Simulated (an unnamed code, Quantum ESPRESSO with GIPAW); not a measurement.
# From a model of Na₆Ca₃Si₆P₂O₂₃ glass to its ²⁹Si spectrum

Phosphosilicate glass of composition Na₆Ca₃Si₆P₂O₂₃, as a cell of 40 atoms that classical molecular dynamics quenched from the melt and PBE relaxed. GIPAW shieldings (PBE, Quantum ESPRESSO) of its 6 Si atoms became shifts by a line fitted to 11 measured values of crystals (zero: tetramethylsilane), with a scatter of 1.4 ppm. The spectrum is drawn for fast spinning at 18.8 T, each atom's line broadened by 4 ppm. The legend counts the atoms of each kind, Qⁿ having n bridging oxygens.

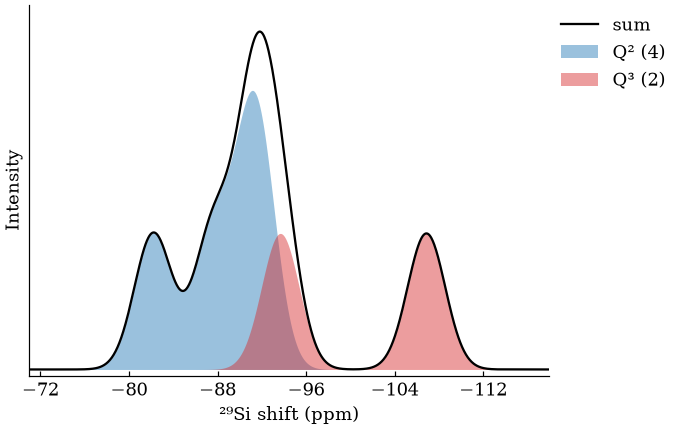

On average the isotropic shift is −88.1 ppm for Q² and −100.3 ppm for Q³. Each atom has its own shift. A real glass has so many that they merge into a smooth band; with 6 atoms single humps mean little. The cell is small and was cooled many orders of magnitude faster than a real melt, so the shares of the kinds of atom aren't those of the real glass; how the kinds differ is what it shows.

Unless a measurement is named, the values are calculated.

Measured cost of this study's runs, whether or not they are used above (PBE, Na6Ca3Si6P2O23, 40 atoms), on shared hosts:

| program | run | k-mesh | cutoff | hardware | wall time |
| --- | --- | --- | --- | --- | --- |
| unnamed code | cell relaxation | 2×2×2 | 420 eV | 4 threads of Arm Neoverse V1 | 8.8 min |
| unnamed code | SCF and fields at the nuclei | 2×2×2 | 420 eV | 4 threads of Arm Neoverse V1 | 29 s |

Each time is that of one step. Some steps read the files of earlier runs, which need not all be listed here.

[This study's Quantum ESPRESSO runs used a patched development version (8.0dev).]
